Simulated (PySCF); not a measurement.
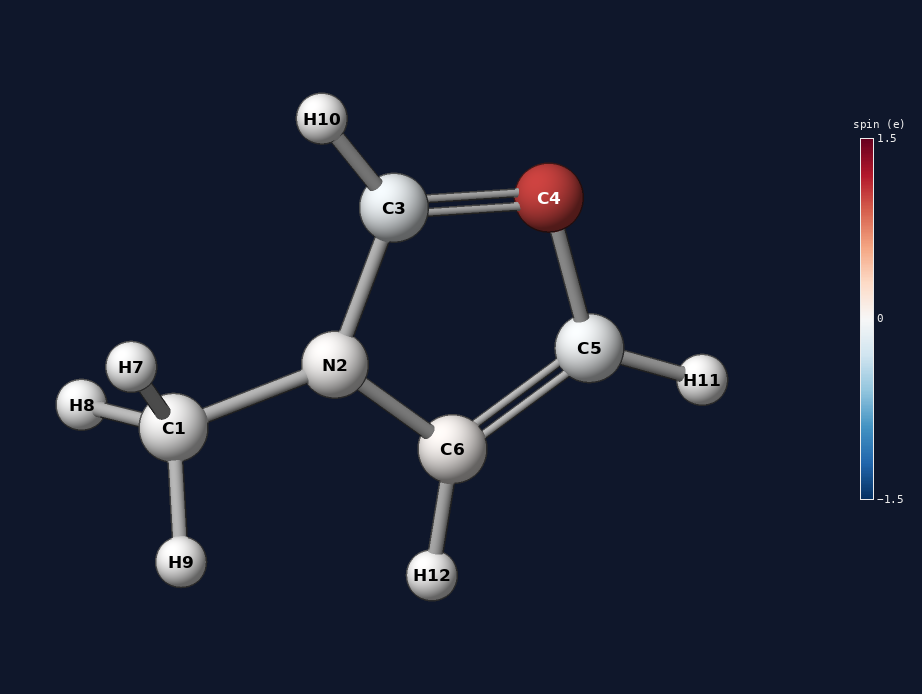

Atoms are coloured by their Mulliken spin populations. Charge 0, doublet. Computed geometry: GFN2-xTB optimisation. No frequency run is at hand to confirm it as a minimum. Method: UKS B3LYP, pcH-1 on C H N, non-relativistic (PySCF 2.14.0).

List the Mulliken spin populations.

```tsv
atom	value (e)
C1	0.01
N2	0.02
C3	−0.07
C4	1.02
C5	−0.04
C6	0.05
H7	0.00
H8	0.00
H9	0.00
H10	0.01
H11	0.01
H12	0.01
```

Mulliken values depend strongly on the basis set.

Timing: the PySCF run behind this (12 atoms in its input) took 30 s (wall time) on one thread of Arm Neoverse V2, with a peak memory of 0.73 GiB. The host was shared with other jobs.
